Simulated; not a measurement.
Run report: LuGaP2, Wannier-function calculation

LuGaP2 (R-3m, 4 atoms in the cell), computed with maximally localised Wannier functions of r2SCAN bands, plane waves, PAW, no spin polarisation.

The structure was built on a prototype by a generator; it need not be a known phase. The geometry comes from this level: r2SCAN. It belongs to a series of runs on one base structure; here: anion s p.

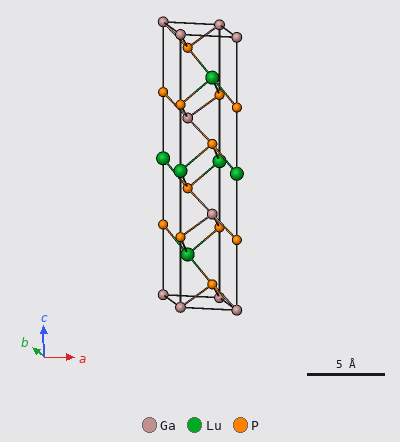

The structure as given in the input (ball-and-stick view of the cell 3 times as large as that of the calculation, set on its symmetry axes, seen slightly off an axis). An atom can appear more than once, as a periodic image. Near neighbours in the periodic cell (some may lie outside the picture): Ga has 6 P at 2.60 Å; Lu has 6 P at 2.75 Å; P has 3 Ga at 2.60 Å and 3 Lu at 2.75 Å.

Input
```yaml
crystal:
  lattice:
    - [1.8955336922, 1.0943868875, 6.1356261621]
    - [-1.8955336922, 1.0943868875, 6.1356261621]
    - [0.0, -2.1887737749, 6.1356261621]
  atoms:
    - { symbol: Ga, position: [1.0, 0.0, 0.0] }
    - { symbol: Lu, position: [0.5, 0.5, 0.5] }
    - { symbol: P, position: [0.2573738767, 0.2573738767, 0.2573738767] }
    - { symbol: P, position: [0.7426261233, 0.7426261233, 0.7426261233] }
kpoints:
  mp_grid: { grid: [6, 6, 6] }
  band_path:
    path:
      - [[0.0, 0.0, 0.0], [0.5, 0.5, 0.5], [0.8121237214473, 0.1878762785527, 0.5]]
      - [[0.5, -0.1878762785527, 0.1878762785527], [0.5, 1.183464945663e-17, -5.884434346478e-17], [0.0, 0.0, 0.0], [0.3439381392763, -0.3439381392763, 1.557428349589e-18]]
      - [[0.6560618607237, 2.366929891326e-17, 0.3439381392763], [0.5, 2.366929891326e-17, 0.5], [0.0, 0.0, 0.0]]
    npoints: 10
hamiltonian:
  xc: r2scan
scf:
  occupations: { method: fermi_dirac, width: 0.02 }
  n_extra_bands: 6
output:
  forces: false
  stress: false
  eigenvalues: true
  wannier:
    kmesh: [6, 6, 6]
    projections: [{ species: P, l: s, shell: 3 }, { species: P, l: p, shell: 3 }]
    minimise: true
    write_hr: true
    conv_tol: 1.0e-08
    max_iter: 3000
  write_density: true
  write_potential: true
  elf: true
  volumetric_format: npy
```

File wannier.win
```
! dft wannier90 interface
! projections by site (counted from 0) and shell: 2 3S, 3 3S, 2 3P, 3 3P
! states of the run's bands (counted from 1): 10-11, combinations of 12-24
! their least projectability: 0.6644
num_bands = 8
num_wann  = 8
num_iter  = 2000
conv_tol = 1e-8
conv_window = 5
guiding_centres = true
write_hr = true

begin unit_cell_cart
Ang
       1.8955336922147152       1.0943868874748373        6.135626162097028
      -1.8955336922147152       1.0943868874748373        6.135626162097028
                      0.0       -2.188773774899675        6.135626162105946
end unit_cell_cart

begin atoms_frac
Ga                       1.0                      0.0                      0.0
Lu                       0.5                      0.5                      0.5
P               0.2573738767             0.2573738767             0.2573738767
P               0.7426261233             0.7426261233             0.7426261233
end atoms_frac

mp_grid = 6 6 6
```

Hardware: 4 threads of Arm Neoverse V1, 24 GiB of memory available, shared host.

Launch command:
```bash
dft run input.yaml --threads 4 --pin off --max-ram 3686MiB --backend cpu --events-out ev --progress --plain --runs-dir out
```

What the program printed
```
basis.fft_grid_basis auto: the FFT boxes are laid along the combinations [[1, -1, 0], [0, 1, 0], [0, -1, 1]] of the cell's own vectors, 3.791, 6.514 and 3.791 Å long. The dense box has 30×48×30 points. Along the cell's own vectors, as sized, it would have 48×48×48, 2.56 times as many. Of the 12 symmetry operations that the crystal satisfies within crystal.symmetry.tolerance (time reversal apart; of a slab, those that keep its plane) the dense box along the cell's own vectors carries 12, and the one as laid loses 8 of those. basis.fft_grid_basis: typed keeps the cell's own vectors: state it where this run's energies or levels are differenced outside the engine with another run's, or held beside a run that keeps those vectors. Those combinations have planes normal to reciprocal vector 3, as the cell's own vectors have. Each planar average written beside output.write_density, output.write_potential has a row for each plane of the box: 30. The volumetric files lie along those combinations, not along the cell's own vectors: a cube or XSF file states them, and fields.json those of NumPy files.
Lu: projections on atomic orbitals take those of the free atom [Kr 4d10] 4f14 5s2 5p6 5d1 6s2, of charge +0.00 (hamiltonian.pseudopotentials.projection_atoms); the dataset's partial waves leave at most 5.1e-5 of an orbital's norm unspanned inside its sphere
scf.n_extra_bands = 6 over 24 filled bands (N_el = 48.0): the run solves 30 bands
Engine: dft, aarch64-unknown-linux-gnu
Pseudopotentials: kind: paw
Pseudopotential: Ga, paw, valence charge 13, recommended cutoff 500 eV (meta_gga), Ga.paw
Pseudopotential: Lu, paw, valence charge 25, recommended cutoff 500 eV (meta_gga), Lu.paw
Pseudopotential: P, paw, valence charge 5, recommended cutoff 500 eV (meta_gga), P.paw
Functional definition: r2SCAN
  parameter k0 = 0.174
  parameter k1 = 0.065
  parameter a1 = 4.9479
  exchange = r2scan_x(k0 = k0, k1 = k1, a1 = a1)
  correlation = r2scan_c
Crystal: 4 atoms, lattice volume = 76.368 Å³
Basis set: ecut = 500 eV, 1913 PW (Γ), FFT grids on a1−a2, a2, −a2+a3, exchange–correlation on 120×192×120 points (64 copies of the dense FFT grid, shifted against one another)
Bands: 30, of which v1, the nominal top of the filled ones, is band 24 counted from 1 (23 counted from 0)
Symmetry: 12 space group operations
Space group: R-3m (ITA 166), of the structure as read, at distance tolerance 4.2e-5 Å
k-points: 32 of 216
Non-local potential: Ga, projectors of the file, l = 0: 2, l = 1: 2, l = 2: 3, l = 3: 1
Non-local potential: Lu, projectors of the file, l = 0: 3, l = 1: 2, l = 2: 2, l = 3: 3
Non-local potential: P, projectors of the file, l = 0: 2, l = 1: 2, l = 2: 2
PAW form: soft (Blöchl's): semilocal exchange-correlation on the pseudo side does not see the compensation charge
PAW frozen core: Ga, regenerated for the run's functional (the file was generated under x = pbe(κ = 0.804, μ = 0.2195149727645171), c = pbe(β = 0.06672455060314922))
PAW frozen core: Lu, regenerated for the run's functional (the file was generated under x = pbe(κ = 0.804, μ = 0.2195149727645171), c = pbe(β = 0.06672455060314922))
PAW frozen core: P, regenerated for the run's functional (the file was generated under x = pbe(κ = 0.804, μ = 0.2195149727645171), c = pbe(β = 0.06672455060314922))
PAW one-centre angular grid: Ga, 590 points (default); XC on 160 Gauss nodes
PAW one-centre angular grid: Lu, 974 points (default); XC on 160 Gauss nodes
PAW one-centre angular grid: P, 302 points (default); XC on 160 Gauss nodes
Initial density: superposition of atomic densities (neutral atoms: chi_scale 0, normalization atom), corrected by the library's trained network
Initial wavefunctions: pseudopotential atomic-orbital guess
Functional: x = r2scan, c = r2scan; τ floored in thin density (d = 2e-4 eV/Å³)
SCF iter   1: F=—  HF=-20055.142940 eV  |F-HF|=—  |Δ(HF+E_count)|=         —  Δρ=1.07e-2  dr2=4.87e-2  dr2_τ=2.78e-2  ethr=1.77e-3  ⟨swp⟩=6.8  Hψ=4284  notcnv=0
preconditioner: auto → Resta (q_TF=auto, 2.525 Å⁻¹)  ε∞=5.3  [insulator: Δε(μ)=0.132 eV  Ē_g=13.897 eV  σ=0.020 eV  W_gap=0.76  n_scr=22 (ndim 8)  ℏωp=28.8 eV  f_vac=0.000  D(μ)=0.75/eV (n_scr^D=2)  ε∞_Penn≈5.3]
SCF iter   2: F=—  HF=-20055.193969 eV  |F-HF|=—  |Δ(HF+E_count)|=   5.10e-2  Δρ=6.26e-3  dr2=2.60e-2  dr2_τ=3.17e-3  ethr=1.01e-4  ⟨swp⟩=3.0  Hψ=2267  notcnv=0  defer=48
SCF iter   3: F=—  HF=-20055.182949 eV  |F-HF|=—  |Δ(HF+E_count)|=   1.10e-2  Δρ=4.06e-3  dr2=9.06e-3  dr2_τ=2.38e-4  ethr=5.42e-5  ⟨swp⟩=2.9  Hψ=1901  notcnv=0  defer=48
SCF iter   4: F=—  HF=-20055.183886 eV  |F-HF|=—  |Δ(HF+E_count)|=   9.37e-4  Δρ=1.09e-3  dr2=4.66e-4  dr2_τ=1.94e-5  ethr=1.89e-5  ⟨swp⟩=2.1  Hψ=1959  notcnv=0  defer=48
SCF iter   5: F=—  HF=-20055.183490 eV  |F-HF|=—  |Δ(HF+E_count)|=   3.96e-4  Δρ=3.24e-4  dr2=7.60e-5  dr2_τ=2.33e-6  ethr=9.70e-7  ⟨swp⟩=2.0  Hψ=1613  notcnv=0  defer=48
SCF iter   6: F=—  HF=-20055.183514 eV  |F-HF|=—  |Δ(HF+E_count)|=   2.48e-5  Δρ=1.52e-4  dr2=2.28e-5  dr2_τ=5.11e-7  ethr=1.58e-7  ⟨swp⟩=2.0  Hψ=1545  notcnv=0  defer=48
SCF iter   7: F=—  HF=-20055.183516 eV  |F-HF|=—  |Δ(HF+E_count)|=   2.01e-6  Δρ=3.83e-5  dr2=1.25e-6  dr2_τ=3.14e-8  ethr=4.75e-8  ⟨swp⟩=2.0  Hψ=1347  notcnv=0  defer=48
SCF iter   8: F=-20055.183517 eV  HF=-20055.183517 eV  |F-HF|=7.65e-9  |Δ(HF+E_count)|=   5.68e-7  Δρ=4.89e-6  dr2=3.96e-8  dr2_τ=1.52e-9  ethr=2.08e-10  ⟨swp⟩=7.6  Hψ=4170  notcnv=0
SCF 1 converged in 8 iterations: F = -20055.183517 eV  dr2 = 3.96e-8
  greatest PAW one-centre occupation: 0.996 electrons in one spin orbital (limit 2), on the Lu atom at site 1 (counted from 0), in its partial waves of l = 0
NSCF: frozen V_eff on 73 k-points
NSCF: frozen V_eff on 35 k-points
WARN: eigensolver did not converge in 2 slots of this pass, the one above among them; of largest residual over every band (k=13): 1 band(s) unlocked (lowest unlocked band 29, counted from 0; max residual 1.46e-4 eV among the unlocked bands, 1.46e-4 eV over every band); of lowest unlocked band (k=18): band 28
the Wannier pass solved 35 of the 216 points of its mesh, and has the states at the others by symmetry: states obtained by the crystal's operations at points that were solved too leave a residual of 3.94e-13 eV (read by the count's bands and the next), within 8.33e-6 eV
SCF converged after 8 iterations
Free energy (F): -20055.183517 eV
Harris-Foulkes:  -20055.183517 eV  (|F-HF|=7.65e-9)
Internal energy: -20055.182573 eV  (E = F + TS)
E sigma→0 (E₀):  -20055.183045 eV
Entropy (-TS):   -0.000944 eV (-0.236 meV/atom)
Fermi energy:    11.265330 eV
--- Per-component energies (eV) ---
  E_band       = -46.561711
  E_kinetic    = 676.512166
  E_local      = -9401.816350  (includes V_loc(G=0)·N_el)
  E_nonlocal   = 1066.805588
  E_hartree    = 4077.366498
  E_xc         = -394.492338
  E_vxc        = -482.282948  (∫ρ·V_xc dr)
  E_paw        = -10543.097047  (= ΣΔE_a)
  E_vpaw       = -84.915636  (= ΣTr[D̂ρ^β])
  E_aug_tail   = -0.000026  (compensation charges beyond the density's cutoff)
  E_vtau       = 24.396930  (kinetic-family band-sum trace: ∫τ·v_τ [+ j·A + Jᵃ·Aᵃ] dr)
  E_ewald      = -5536.303832
  E_core_change = -0.157231  (= ΣΔE_core)
  E_smearing   = -0.000944  (= −TS)
  E_closure    = 0.000000  (closes the sum)
  Σ components = -20055.183517   (vs F -20055.183517, Δ=0.00e0)
--- Band table (eV; the first three rows and the last of 32) ---
  k-point 0: bands = ["-46.5018", "-16.6274", "-16.4756", "-16.4756", "-4.3682", "-4.3682", "-4.3288", "-4.3032", "-4.3032", "-1.7146", "1.0282", "4.7870", "6.3111", "6.3111", "6.3123", "6.3415", "6.3590", "6.3590", "6.3980", "9.6630", "9.6630", "11.0517", "11.0517", "11.5779", "12.8792", "13.9679", "13.9679", "14.4887", "14.6530", "15.7136"]
  k-point 1: bands = ["-46.5004", "-16.6182", "-16.5209", "-16.4859", "-4.3880", "-4.3630", "-4.3213", "-4.3067", "-4.2993", "-1.3421", "1.1360", "5.1645", "6.3089", "6.3192", "6.3289", "6.3456", "6.3577", "6.3642", "6.3841", "8.3045", "9.3244", "9.4728", "10.8040", "10.9905", "12.7368", "13.7091", "14.7738", "14.8474", "14.9476", "15.3673"]
  k-point 2: bands = ["-46.4975", "-16.6112", "-16.5985", "-16.5064", "-4.4286", "-4.3570", "-4.3205", "-4.2992", "-4.2870", "-0.3450", "1.3738", "5.2341", "6.3018", "6.3329", "6.3411", "6.3563", "6.3578", "6.3638", "6.3901", "7.0556", "7.6106", "8.6214", "9.6494", "10.7609", "12.4805", "13.2357", "14.6521", "15.8773", "15.8927", "16.1107"]
  k-point 31: bands = ["-46.5018", "-16.6283", "-16.4756", "-16.4756", "-4.3680", "-4.3680", "-4.3285", "-4.3030", "-4.3030", "-1.1882", "-0.1049", "6.0996", "6.3114", "6.3114", "6.3398", "6.3592", "6.3592", "6.3980", "7.5124", "8.0289", "9.6362", "9.6362", "11.2479", "11.2479", "13.5139", "13.5139", "13.7175", "14.5388", "14.8074", "14.8074"]
Wannier search: line search 1 of at most 3000: gauge-dependent spread (as the search counts it) 6.2173699 Å², largest recent change 8.9e-1 Å² and fall left 5.6e-3 Å² against conv_tol 1.0e-8 Å², 0 stops escaped
```

File rho_z.tsv
```
# z_ang	rho[e/angstrom^3]
# format = dft-planar-average/11
# lattice	1.895533692	1.094386887	6.135626162
# lattice	-1.895533692	1.094386887	6.135626162
# lattice	0.000000000	-2.188773775	6.135626162
# sites	4
# site	31	1.895533692	1.094386887	6.135626162
# site	71	0.000000000	0.000000000	9.203439243
# site	15	0.000000000	0.000000000	4.737449674
# site	15	0.000000000	0.000000000	13.669428812
0.000000	9.159629e-1
0.217145	8.401135e-1
0.434289	6.640579e-1
0.651434	4.860583e-1
0.868579	3.640742e-1
1.085724	2.997347e-1
1.302868	2.739461e-1
1.520013	2.749565e-1
1.737158	3.038097e-1
1.954302	3.695865e-1
2.171447	4.842200e-1
2.388592	6.553938e-1
2.605736	8.749768e-1
2.822881	1.107525e0
3.040026	1.290938e0
3.257171	1.361271e0
3.474315	1.290938e0
3.691460	1.107525e0
3.908605	8.749768e-1
4.125749	6.553938e-1
4.342894	4.842200e-1
4.560039	3.695865e-1
4.777183	3.038097e-1
4.994328	2.749565e-1
5.211473	2.739461e-1
5.428618	2.997347e-1
5.645762	3.640742e-1
5.862907	4.860583e-1
6.080052	6.640579e-1
6.297196	8.401135e-1
```

File v_z.tsv
```
# z_ang	v_es[eV]	v_tot[eV]
# format = dft-planar-average/11
# xc	r2scan
# density_cutoff_ev	2000
# datasets	Ga=:simpson_from_first_knot:soft:shift=0	Lu=:simpson_from_first_knot:soft:shift=0	P=:simpson_from_first_knot:soft:shift=0
# lattice	1.895533692	1.094386887	6.135626162
# lattice	-1.895533692	1.094386887	6.135626162
# lattice	0.000000000	-2.188773775	6.135626162
# sites	4
# site	31	1.895533692	1.094386887	6.135626162
# site	71	0.000000000	0.000000000	9.203439243
# site	15	0.000000000	0.000000000	4.737449674
# site	15	0.000000000	0.000000000	13.669428812
0.000000	8.162067e0	-2.859485e0
0.217145	7.984280e0	-3.000905e0
0.434289	7.507683e0	-3.386102e0
0.651434	6.853062e0	-3.902809e0
0.868579	6.150231e0	-4.437090e0
1.085724	5.513986e0	-4.922247e0
1.302868	4.987113e0	-5.368118e0
1.520013	4.535394e0	-5.883913e0
1.737158	4.108937e0	-6.512700e0
1.954302	3.685658e0	-7.180626e0
2.171447	3.299906e0	-7.834291e0
2.388592	3.029498e0	-8.392089e0
2.605736	2.911680e0	-8.777314e0
2.822881	2.925409e0	-9.002162e0
3.040026	3.005528e0	-9.090827e0
3.257171	3.049820e0	-9.102697e0
3.474315	3.005528e0	-9.090827e0
3.691460	2.925409e0	-9.002162e0
3.908605	2.911680e0	-8.777314e0
4.125749	3.029498e0	-8.392089e0
4.342894	3.299906e0	-7.834291e0
4.560039	3.685658e0	-7.180626e0
4.777183	4.108937e0	-6.512700e0
4.994328	4.535394e0	-5.883913e0
5.211473	4.987113e0	-5.368118e0
5.428618	5.513986e0	-4.922247e0
5.645762	6.150231e0	-4.437090e0
5.862907	6.853062e0	-3.902809e0
6.080052	7.507683e0	-3.386102e0
6.297196	7.984280e0	-3.000905e0
```

File wannier.spreads.toml
```
omega_i_ang2 = 23.15944003680943
omega_d_ang2 = 0.06850720726416153
omega_od_ang2 = 2.5235475571022943
omega_total_ang2 = 25.751494801175884
least_projectability = 0.6643694691018119
b_vectors_match_mmn = true
n_iter = 26
converged = true
rejected_fitted_steps = 0

[[wannier]]
r = [-0.6269260774567609, -0.3619559381069206, 13.415543748317347]
spread = 3.1590181474346934

[[wannier]]
r = [-0.0000000012306390726267468, -0.723911877154827, 4.9913347376379695]
spread = 3.1590181549605454

[[wannier]]
r = [0.6269260760838932, 0.3619559381755997, 4.991334736033894]
spread = 3.1590181576577763

[[wannier]]
r = [0.000000004227120070885463, 0.7239118766501084, 13.415543748262406]
spread = 3.1590181583298715

[[wannier]]
r = [-0.62692607478112, 0.36195593999163206, 4.9913347356696205]
spread = 3.159018159999782

[[wannier]]
r = [0.6269260739462178, -0.3619559399123976, 13.415543752930608]
spread = 3.159018167526199

[[wannier]]
r = [-0.0000000003462296837460594, 0.0000000014992063018234807, 14.35301011800508]
spread = 3.3986929274884403

[[wannier]]
r = [-0.00000000021490941188097327, -0.0000000008415034479166869, 4.0538683682718295]
spread = 3.3986929277787006

[[curvature_check]]
after_line_search = 15
omega_tilde_before_ang2 = 3.575445422017187
krylov_steps = 38
lowest_ritz_value_ang2 = -1.9791339418670433
residual_ang2 = 1.5220462156127187e-17
settled = true
first_negative_step = 3
curvature_along_ang2 = -1.966543637839871
angle_rad = 0.78928704355028
omega_tilde_after_ang2 = 2.770571265822795
outcome = "escaped"

[[curvature_check]]
after_line_search = 26
omega_tilde_before_ang2 = 2.592054764366456
krylov_steps = 29
lowest_ritz_value_ang2 = 1.4196756209375707
residual_ang2 = 1.2662987719660068e-8
settled = true
outcome = "no-negative-curvature"
```

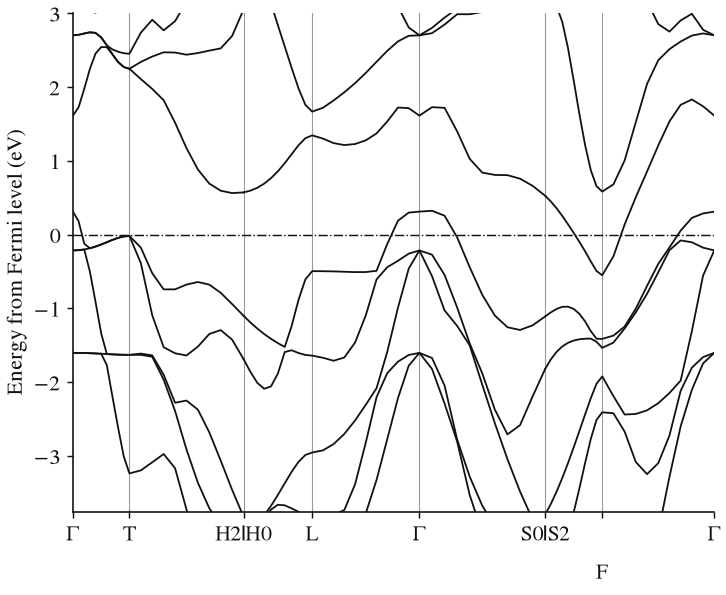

Band structure along Γ–T–H2|H0–L–Γ–S0|S2–F–Γ, with energies from the Fermi level. Bands cross the Fermi level: a metal at this level of theory.

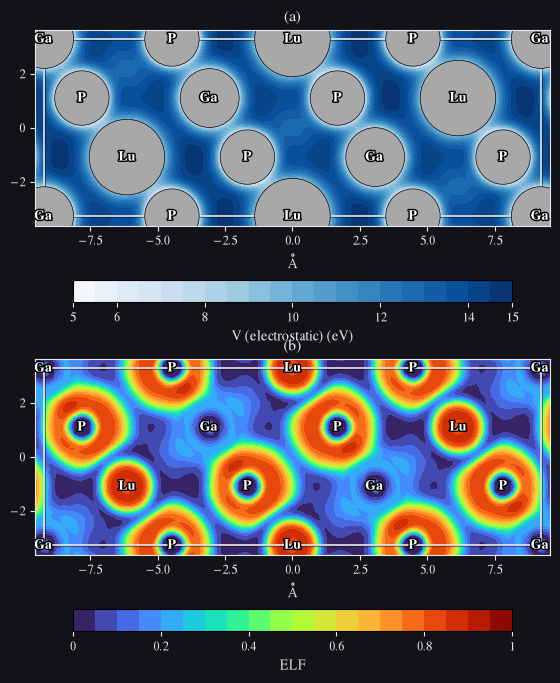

(a) electrostatic potential (local pseudopotential plus Hartree) felt by an electron; (b) electron localisation function on the (110) plane of the conventional cell. Grey discs, where drawn, cover atomic cores. The section cuts through Ga, Lu and P sites. Ga–P (2.60 Å): the ELF is about 0.65 at the midpoint. Lu–P (2.75 Å): the ELF is about 0.35 at the midpoint. The strong features right at Lu lie inside the PAW spheres (semicore, d or f shells) and say nothing about bonding. Outside the cores the potential energy rises away from the atoms and is highest about 2.0 Å from the nearest atoms; outside the discs it spans about 9 eV, and its zero is arbitrary. The fields are those of the smooth PAW valence density.

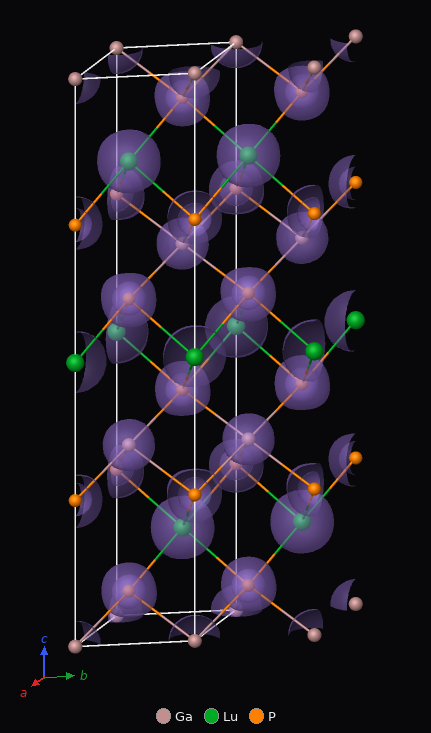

Isosurface of the valence charge density (pseudo) at 0.6 e/Å³ (purple), seen slightly off an axis. Sticks mark near contacts. The outline is the cell set on symmetry axes. At this value the density breaks into separate islands; it holds about 70 % of the electrons treated as valence (semicore included). It is pinched off along the Ga–P (2.60 Å) and Lu–P (2.75 Å) contacts. On the grid the lowest density along these lines, outside the cores, is 0.34 e/Å³ (Ga–P, 2.60 Å) and 0.3 e/Å³ (Lu–P, 2.75 Å).

Summary

- outcome: converged
- space group (tolerance 0.01 Å): R-3m (166)
- electrons treated: 48
- free energy: −20055.1835 eV
- total spread of the Wannier functions: 25.751 Å²
- Fermi energy: 11.265 eV
- band gap: none (metallic)
- wall time: 9.4 s (CPU time 35 s)
- peak memory: 0.67 GiB

Notes

Warnings of the run: the eigensolver left some states unconverged.
